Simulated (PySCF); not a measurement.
# Run report: C$_{3}$H$_{5}$P (charge +1), single-point calculation

C$_{3}$H$_{5}$P, charge +1, multiplicity 2, computed with M06-2X/cc-pVTZ, UKS (PySCF 2.14.0).

The geometry is that of the parent species in another charge or spin state. The geometry comes from this level: GFN2-xTB.

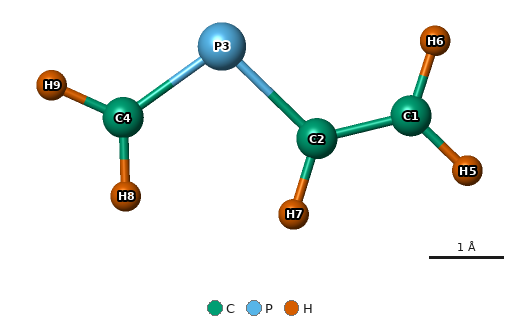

The structure as given in the input (ball-and-stick view, seen on its broad side; atoms are numbered from 1 in the order of the input). Bond lengths as drawn: C–C 1.33 Å, C–H 1.08 Å and C–P 1.67 to 1.81 Å.

**Summary**

- outcome: converged
- total energy: −458.263691 hartree
- basis functions: 194
- ⟨S²⟩: 0.782
- hardware: 1 thread of Arm Neoverse V1, 24 GiB of memory available, shared host
- wall time: 92 s
- peak memory: 1.8 GiB

**Remarks**

The record of the run, not the program, notes: dipole of an ion depends on the origin.

**Input file (job.py)**
```python
from pyscf import gto, dft

mol = gto.Mole()
mol.atom = 'start.xyz'
mol.spin = 1
mol.basis = 'cc-pvtz'
mol.verbose = 3
mol.max_memory = 1860
mol.charge = 1
mol.build()

mf = dft.UKS(mol, xc='m06-2x')
mf.grids.level = 1
mf.conv_tol = 1e-10
mf.kernel()
if not mf.converged:
    mf = mf.newton().run(mf.mo_coeff, mf.mo_occ)

e_tot = mf.e_tot
print('E = %.10f Eh' % e_tot)
```

**File start.xyz**
```
9
C3H5P
C      0.306300     1.703380    -0.813840
C      0.020330     0.458190    -0.454730
P      0.276120    -0.145810     1.237220
C     -0.244530    -1.720310     1.070850
H      0.154480     2.060800    -1.819980
H      0.707870     2.413990    -0.109700
H     -0.382890    -0.246710    -1.173150
H     -0.611400    -2.137530     0.146300
H     -0.226300    -2.386010     1.917020
```

Launch command:
```bash
OMP_NUM_THREADS=1 python job.py
```

**Output**
```
WARN: HOMO -0.279028206739101 >= LUMO -0.279028206739099

converged SCF energy = -458.263690668611  <S^2> = 0.78183696  2S+1 = 2.0315875
E = -458.2636906686 Eh
```
